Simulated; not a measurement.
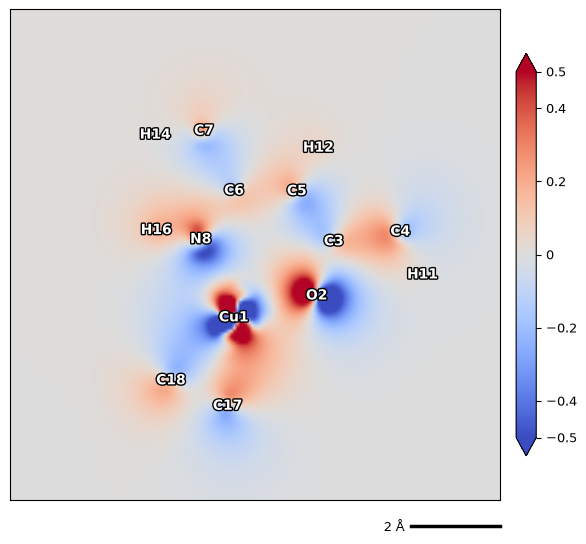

C₈H₁₄CuNO. The HOMO−1 on the plane of atoms C7, C6 and N8 (values in Å⁻³ᐟ²; the overall sign is arbitrary).

Geometry: PBE-D4/def2-SVP.

Method: RKS PBE0-D4/def2-TZVP.

The calculation's input:

```
crystal:
  periodic: [false, false, false]
  atoms:
    - {symbol: Cu, position_ang: [-0.229225, -1.043987, -0.309860]}
    - {symbol: O, position_ang: [1.569894, -0.426483, -0.716022]}
    - {symbol: C, position_ang: [1.903231, 0.809758, -0.618640]}
    - {symbol: C, position_ang: [3.354689, 1.125743, -0.943390]}
    - {symbol: C, position_ang: [1.062171, 1.877269, -0.237270]}
    - {symbol: C, position_ang: [-0.312675, 1.792936, 0.110603]}
    - {symbol: C, position_ang: [-1.016784, 3.090144, 0.457539]}
    - {symbol: N, position_ang: [-1.000353, 0.656392, 0.132108]}
    - {symbol: H, position_ang: [3.431797, 1.924900, -1.708404]}
    - {symbol: H, position_ang: [3.890921, 1.486165, -0.040886]}
    - {symbol: H, position_ang: [3.855941, 0.213467, -1.314955]}
    - {symbol: H, position_ang: [1.515791, 2.878799, -0.209015]}
    - {symbol: H, position_ang: [-0.444899, 3.661931, 1.215769]}
    - {symbol: H, position_ang: [-2.036852, 2.910823, 0.851449]}
    - {symbol: H, position_ang: [-1.100961, 3.738580, -0.439254]}
    - {symbol: H, position_ang: [-1.980160, 0.796538, 0.399388]}
    - {symbol: C, position_ang: [-0.293103, -3.034014, -0.543780]}
    - {symbol: C, position_ang: [-1.543413, -2.553198, -0.114912]}
    - {symbol: C, position_ang: [-2.045268, -2.666393, 1.303245]}
    - {symbol: H, position_ang: [0.405792, -3.502462, 0.171046]}
    - {symbol: H, position_ang: [-0.103692, -3.243894, -1.609430]}
    - {symbol: H, position_ang: [-2.321112, -2.380808, -0.883450]}
    - {symbol: H, position_ang: [-2.624976, -1.772560, 1.612299]}
    - {symbol: H, position_ang: [-2.723190, -3.542367, 1.411407]}
    - {symbol: H, position_ang: [-1.213584, -2.797270, 2.024435]}
basis:
  gaussian: {orbitals: def2-TZVP, initial_orbitals: start.molden}
hamiltonian: {xc: pbe0, dispersion: d4}
scf: {omitted_lower_state_checks: [starts]}
output: {orbitals: {seedname: orbitals}}
```

Launched as:

```sh
dft run in.yaml --threads 4 --pin off --events-out ev --progress --plain --max-ram 6963MiB
```

Q: What is the character of this orbital?

A: By Hirshfeld shares it lies mainly on Cu1 (about 35 %), O2 (about 25 %) and N8 (about 10 %). Its energy is −6.26 eV.

Timing: the PBE0-D4/def2-TZVP single point behind this (25 atoms in its input) took 18 s of wall time on 4 threads of Arm Neoverse V2. The host was shared, and the program was a development build.
